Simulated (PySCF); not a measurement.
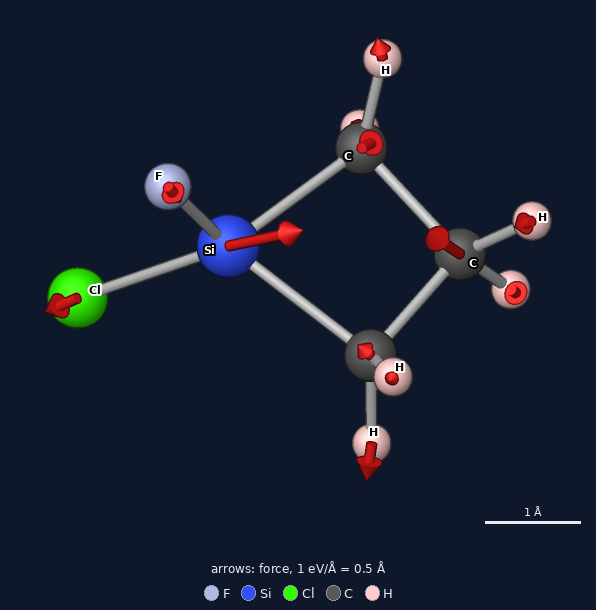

Starting geometry of C₃H₆ClFSi with the computed forces as red arrows. The picture is a ball-and-stick view, seen at a tilt.

The start comes from GFN2-xTB. Its atoms were then displaced at random by about 0.01 Å.

Method: PySCF, PBE0-D3(BJ)/def2-SVP geometry optimisation, gas phase. 

What follows when this structure is relaxed?

It isn't relaxed: the largest force vector, on the Si atom, is 2.21 eV/Å. The final displacements follow the starting forces only in part (cosine between the two patterns 0.48). The energy falls by 0.183 eV in 6 geometry steps. The largest move after the best rigid fit is that of the Cl atom, 0.12 Å. By element the largest moves are Cl 0.12 Å, Si 0.09 Å, H 0.08 Å, C 0.05 Å, F 0.04 Å. Some distances before and after: Cl–Si 2.004 → 2.061 Å, C–Si 1.908 → 1.865 Å, F–Si 1.648 → 1.623 Å, C–H 1.079 → 1.100 Å. Among the angles between lasting bonds that change: Si–C–C 91.6° → 87.0°, Cl–Si–C 122.8° → 118.2°, Cl–Si–C 122.3° → 118.0°.

Timing: the PBE0-D3(BJ)/def2-SVP geometry optimisation behind this (12 atoms in its input) took 62 s on one thread of Arm Neoverse V1, with a peak memory of 0.48 GiB. The host was shared, so the time is rough.
